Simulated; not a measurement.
A series of calculations on SiH5OCl

## 1. Relaxation

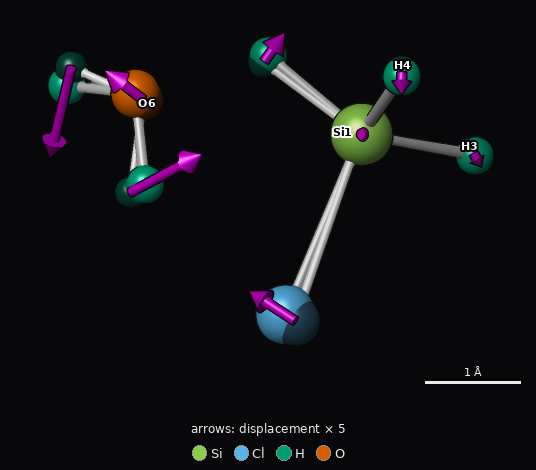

This is a relaxation of SiH5OCl. The starting structure is drawn faded, the final one solid; purple arrows show the displacements, magnified 5 times. The two geometries are superimposed by the best rigid fit.

Style: ball-and-stick. Shown at a tilt.

The run was meant to prepare an end point of a later path (reaction) calculation, from a guessed geometry; whether the relaxed structure still is that end point isn't judged here.

These are results of RKS PBE0-D4/def2-SVP, not measurements.

Input file:
```yaml
crystal:
  periodic: [false, false, false]
  atoms:
    - { symbol: Si, position_ang: [0.317024, 0.041033, -0.043524] }
    - { symbol: Cl, position_ang: [0.378143, -0.058325, 2.069078] }
    - { symbol: H, position_ang: [1.757158, 0.046964, -0.442173] }
    - { symbol: H, position_ang: [-0.311086, 1.304195, -0.49924] }
    - { symbol: H, position_ang: [-0.299963, -1.190553, -0.596109] }
    - { symbol: O, position_ang: [-2.456052, 0.053548, 0.74399] }
    - { symbol: H, position_ang: [-2.882228, -0.789892, 0.559362] }
    - { symbol: H, position_ang: [-2.159996, -0.036669, 1.676314] }
basis:
  gaussian: { orbitals: def2-SVP }
hamiltonian:
  xc: pbe0
  dispersion: d4
relax:
  f_tol: 0.03
  max_steps: 50
```

Command:
```bash
dft run input.yaml --threads 1 --pin off --max-ram 2048MiB --backend cpu --events-out ev --progress --plain --runs-dir out
```

Atoms of which element are displaced furthest, and by how much?

Hydrogen: up to 0.23 Å, against 0.13 Å for chlorine.

What did the optimiser do to the structure, and how much energy did it gain?

The energy falls by 2.33 kJ/mol in 7 accepted moves (9 points after the start). The largest force component goes from 0.8 to 0.0033 eV/Å. The line search rejected the trial steps at points 1, 3 of the run, counted from 0. The forces were under the threshold at step 6 (counted from 0), but the run went on from there. The atom that moves furthest after the best rigid fit is H7 (0.23 Å). Largest moves by element: H 0.23 Å, Cl 0.13 Å, O 0.11 Å, Si 0.02 Å. Near-neighbour distances that change, for instance: Si1–Cl2 2.116 → 2.090 Å, O6–H8 0.982 → 0.966 Å. The run took 28 s on 1 thread of Arm Neoverse V1, with other jobs on the host, peak memory 0.14 GiB.

Limits of the set-up: the start holds two separate molecules, 2.6 Å apart at their closest, whose relative position is a soft coordinate.

## 2. Relaxation

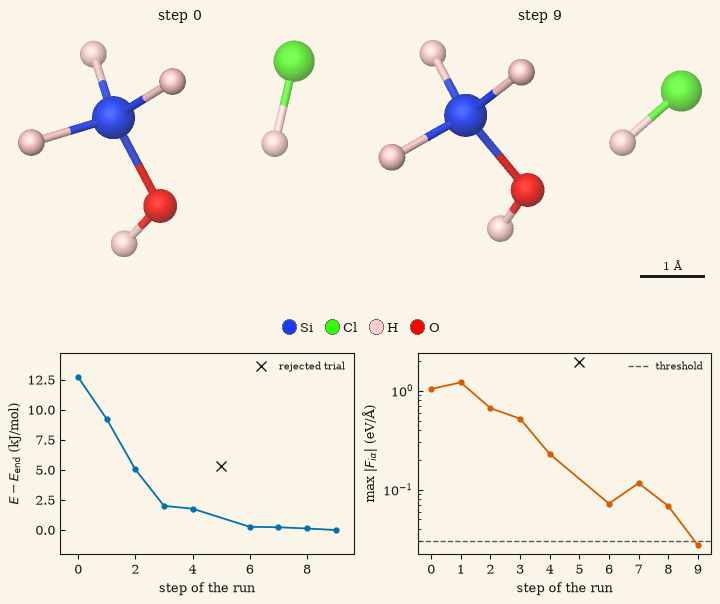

First and last geometry of a relaxation of SiH5OCl, with the history of the run. The picture is a ball-and-stick view, seen at a tilt.

The run was meant to prepare an end point of a later path (reaction) calculation, from a guessed geometry; whether the relaxed structure still is that end point isn't judged here.

All numbers below come from RKS PBE0-D4/def2-SVP. Set-up: no spin polarisation; force threshold 0.03 eV/Å; at most 50 steps.

Read the history and describe the run.

Answer. It converged. After 8 accepted moves (9 points after the start) the energy has fallen by 12.7 kJ/mol. The largest force component goes from 1 to 0.027 eV/Å. The line search rejected the trial step at point 5 of the run, counted from 0. The largest move after the best rigid fit is that of the Cl atom, 0.68 Å. By element the largest moves are Cl 0.68 Å, H 0.39 Å, O 0.28 Å, Si 0.15 Å. Some distances before and after: Cl–H 1.332 → 1.310 Å, O–Si 1.681 → 1.688 Å, H–Si 1.500 → 1.493 Å.

Limits of the set-up: the start holds two separate molecules, 2.2 Å apart at their closest, whose relative position is a soft coordinate.

## 3. Path

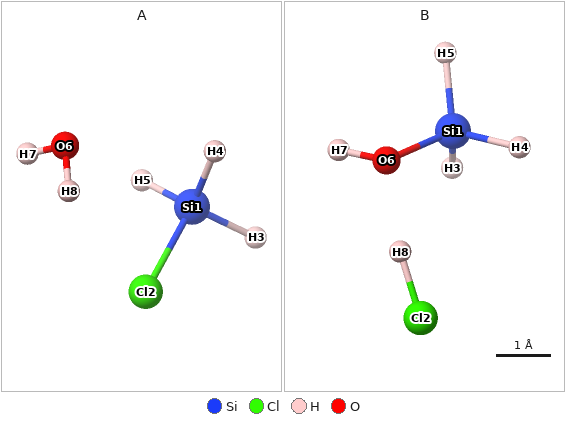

The two relaxed end points of a path for SiH5OCl, made up at the start of SiH3Cl and H$_{2}$O. A ball-and-stick model, seen at a tilt.

All numbers below come from RKS PBE0-D4/def2-SVP.

Set-up: 9 movable images; climbing image; force threshold 0.05 eV/Å; iteration limit 60.

Start:
```xyz
8

Si    0.3392    0.0328   -0.0516
Cl    0.3066   -0.1595    2.0289
H     1.7841    0.0541   -0.4208
H    -0.2962    1.3118   -0.4498
H    -0.2950   -1.1595   -0.6711
O    -2.5621    0.0312    0.7202
H    -2.7754   -0.9087    0.7253
H    -2.1580    0.1681    1.5865
```

End:
```xyz
8

Si   -0.2936   -0.0895   -0.5146
Cl   -0.7424    0.7916    3.2237
H     0.9185   -0.8360   -0.0674
H    -0.0640    1.3759   -0.4543
H    -0.6428   -0.5162   -1.9022
O    -1.6003   -0.3792    0.5135
H    -1.9540   -1.2743    0.5333
H    -1.2784    0.2979    2.1356
```

Question: Predict the minimum-energy path and its barrier.

Answer: The energy climbs by 83.4 kJ/mol to image 5 and then falls by 75.9 kJ/mol, so the end point sits at +7.6 kJ/mol. Breaking: O6–H8 (0.97 → 1.03 at the top → 1.79 Å), Si1–Cl2 (2.09 → 2.47 at the top → 3.87 Å). Forming: Cl2–H8 (2.53 → 1.86 at the top → 1.31 Å), Si1–O6 (3.00 → 1.89 at the top → 1.69 Å). The band is converged. At the top, the vibrational analysis gives one imaginary mode (180i cm⁻¹), as a transition state must have.

Energies of the converged images:

```
image  path (Å)  E (kJ/mol)
    0      0.00         0.0
    1      0.56         3.3
    2      1.13        17.3
    3      1.69        52.3
    4      2.25        77.0
    5      2.82        83.4
    6      3.19        72.3
    7      3.56        34.0
    8      3.94        12.5
    9      4.31         8.1
   10      4.69         7.6
```

The geometry at the top of the path:

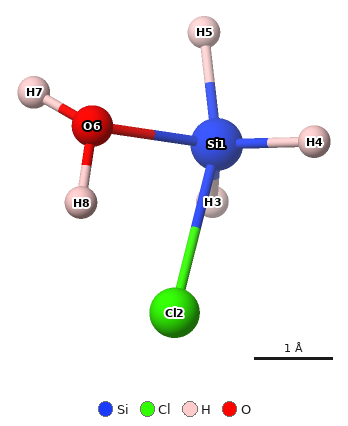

Limits of the set-up: the start holds two separate molecules, 2.5 Å apart at their closest, whose relative position is a soft coordinate.
